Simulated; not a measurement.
## Single-point calculation of PtS2

The run: single-point calculation of PtS2 (R-3m, 3 atoms in the cell). Method and program: DFT, pw91, plane waves, PAW.

The structure was built on a prototype by a generator. The geometry comes from this level: r2scan-rvv10.

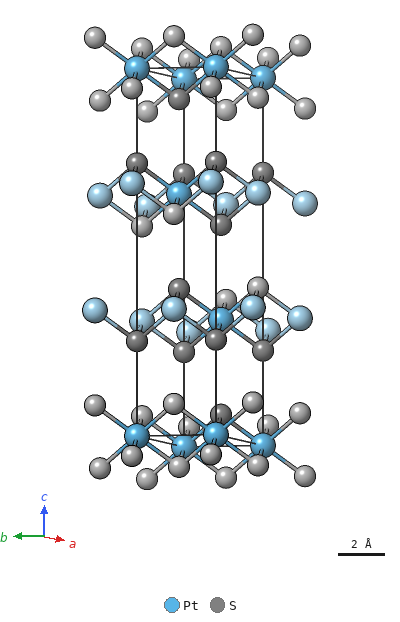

Fig. 1: The structure (ball-and-stick view of the cell 3 times as large as that of the calculation, set on its symmetry axes, seen at an oblique angle; neighbours outside the cell are drawn fainter).

The input
```yaml
crystal:
  lattice:
    - [1.7644429028, 1.0187015849, 5.5230462124]
    - [-1.7644429028, 1.0187015849, 5.5230462124]
    - [0.0, -2.0374031698, 5.5230462124]
  atoms:
    - { symbol: Pt, position: [0.0, 0.0, 0.0] }
    - { symbol: S, position: [0.258304787, 0.258304787, 0.258304787] }
    - { symbol: S, position: [0.741695213, 0.741695213, 0.741695213] }
kpoints:
  mp_grid: { grid: [6, 6, 6] }
hamiltonian:
  xc: pw91
scf:
  occupations: { method: fixed }
  n_extra_bands: 4
output:
  forces: true
  stress: true
  eigenvalues: true
```

Hardware: 4 threads of Arm Neoverse V1, 24 GiB of memory available, shared host.

Launched with:
```bash
dft run input.yaml --threads 4 --pin off --max-ram 3686MiB --backend cpu --events-out ev --progress --plain --runs-dir out
```

What the program printed
```
Error: YAML parse error: error: line 13 column 7: hamiltonian.xc: unknown variant `pw91`, expected one of `lda`, `lda-pw`, `pw92`, `pbe`, `pbesol`, `rpbe`, `revpbe`, `blyp`, `pbe0`, `revpbe0`, `b3lyp`, `b3lyp5`, `hse06`, `wpbeh`, `hiss`, `lc_wpbe`, `cam_b3lyp`, `hf`, `r2scan`, `r2scanh`, `r2scan0`, `r2scan50`
  --> <input>:13:7
   |
11 |   mp_grid: { grid: [6, 6, 6] }
12 | hamiltonian:
13 |   xc: pw91
   |       ^ hamiltonian.xc: unknown variant `pw91`, expected one of `lda`, `lda-pw`, `pw92`, `pbe`, `pbesol`, `rpbe`, `revpbe`, `blyp`, `pbe0`, `revpbe0`, `b3lyp`, `b3lyp5`, `hse06`, `wpbeh`, `hiss`, `lc_wpbe`, `cam_b3lyp`, `hf`, `r2scan`, `r2scanh`, `r2scan0`, `r2scan50`
14 | scf:
15 |   occupations: { method: fixed }
   |
```

What the run reported

| quantity | value |
| --- | --- |
| outcome | refused by the program |
| space group (tolerance 0.01 Å) | R-3m (166) |

Some settings of this run were drawn to be unusual or wrong. The program refused the input: “YAML parse error: error: line 13 column 7: hamiltonian.xc: unknown variant `pw91`, expected one of `lda`, `lda-pw`, `pw92`, `pbe`, `pbesol`, `rpbe`, `revpbe`, `blyp`, `pbe0`, `revpbe0`, `b3lyp`, `b3lyp5`, `hse06`, `wpbeh`, `hiss`, `lc_wpbe`, `cam_b3lyp`, `hf`, `r2scan`, `r2scanh`, `r2scan0`, `r2scan50` --> …”

Time and hardware: the run behind this (3 atoms in its input) lasted 0.01 s of wall time on 4 threads of Arm Neoverse V1. The machine was shared with other jobs. The program was a development build.
